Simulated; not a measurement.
# Work function of Al(110) under O

PBE in the unnamed code; the work function is that of the covered face.

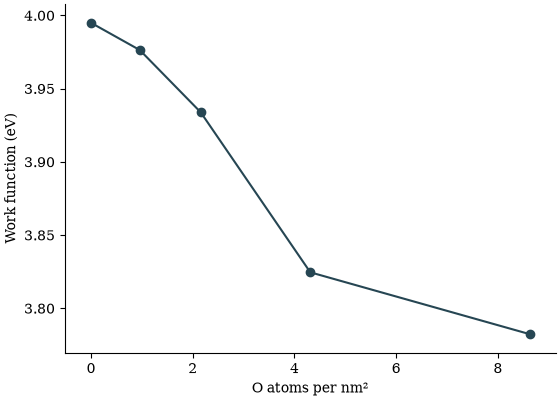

The clean face has 3.99 eV. With O the work function falls to 3.78 eV at 8.6 per nm², the densest layer that was run. Whether layers this dense form on the real surface isn't tested.

Unless a measurement is named, the values are calculated.

Wall times in the study that this comes from, which may hold more runs than are used here (unnamed code, PBE, cutoff 420 eV), all on 4 threads of Arm Neoverse N1, shared host:

| run | formula | atoms | k-mesh | wall time |
| --- | --- | --- | --- | --- |
| relaxation of atoms | Al | 5 | 8×10×1 | 23 s |
| relaxation of atoms | Al45O | 46 | 3×4×1 | 20 min |
| relaxation of atoms and DOS | Al20O | 21 | 4×5×1 | 5.3 min |
| relaxation of atoms and DOS | Al10O | 22 | 4×5×1 | 5.7 min |
| relaxation of atoms | Al5O | 6 | 8×10×1 | 77 s |
